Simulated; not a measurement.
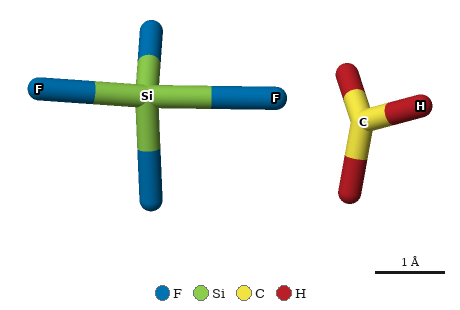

Starting structure of CH$_{3}$F$_{4}$Si (multiplicity 2). The picture is a stick view, seen at a tilt.

The reaction that was planned forms F1–C6 and breaks F1–Si2 (atoms numbered from 1 in input order).

Method: UKS PBE0-D4/def2-SVP.

Input file:
```yaml
crystal:
  periodic: [false, false, false]
  atoms:
    - {symbol: F, position_ang: [0.770200, 0.075100, 0.028800]}
    - {symbol: Si, position_ang: [0.064900, -1.155300, -1.225500]}
    - {symbol: F, position_ang: [-0.261400, -2.255700, -2.364400]}
    - {symbol: F, position_ang: [-0.690600, -1.816400, 0.009500]}
    - {symbol: F, position_ang: [-0.799000, 0.062900, -1.774900]}
    - {symbol: C, position_ang: [0.275300, 1.176100, 1.226700]}
    - {symbol: H, position_ang: [-0.304700, 1.860900, 0.632900]}
    - {symbol: H, position_ang: [-0.277400, 0.519600, 1.876100]}
    - {symbol: H, position_ang: [1.222700, 1.532800, 1.590800]}
basis:
  gaussian: {orbitals: def2-SVP}
magnetization: {spin_polarized: true, initial_magnetization: 1}
hamiltonian: {xc: pbe0, dispersion: d4}
relax: {f_tol: 0.04, max_steps: 150, escape_saddle: false, constraints: [{distance: [0, 5]}, {distance: [0, 1]}]}
```

Command:
```bash
dft run in.yaml --threads 4 --pin off --events-out ev --progress --plain --max-ram 46080MiB --backend cpu
```

Question: Predict the outcome.

Answer: After 5 geometry steps the energy has fallen by 0.184 eV. The largest force component left free by the constraints goes from 1 to 0.026 eV/Å. The atom that moves furthest after the best rigid fit is F1 (0.26 Å). By element the largest moves are F 0.26 Å, H 0.24 Å, C 0.14 Å, Si 0.10 Å. Near-neighbour distances that change, for instance: Si2–F4 1.592 → 1.628 Å, C6–H7 1.076 → 1.092 Å, Si2–F3 1.617 → 1.627 Å. Among the angles between lasting bonds that change: F1–Si2–F3 169.8° → 162.0°, F4–Si2–F5 109.2° → 104.6°, F3–Si2–F4 99.7° → 102.4°.

Final geometry:

```xyz
9

F     1.0299    0.0604    0.0067
Si    0.0657   -1.0860   -1.1511
F    -0.2895   -2.1888   -2.2936
F    -0.7203   -1.6668    0.1510
F    -0.8130    0.2009   -1.6222
C     0.2547    1.0787    1.1265
H    -0.3433    1.7004    0.4574
H    -0.2961    0.3463    1.7199
H     1.1119    1.5551    1.6054
```

After the run, drawn alike:

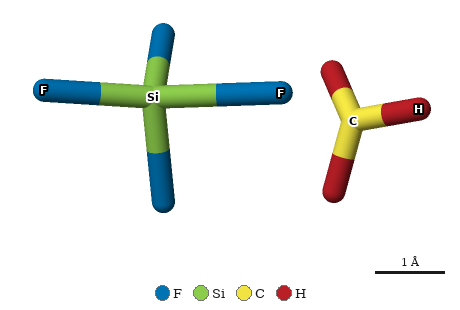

Timing: the PBE0-D4/def2-SVP run behind this (9 atoms in its input) took 13 s of wall time on 4 threads of AMD EPYC 7R13. The host was shared with other jobs. The program was a development build.
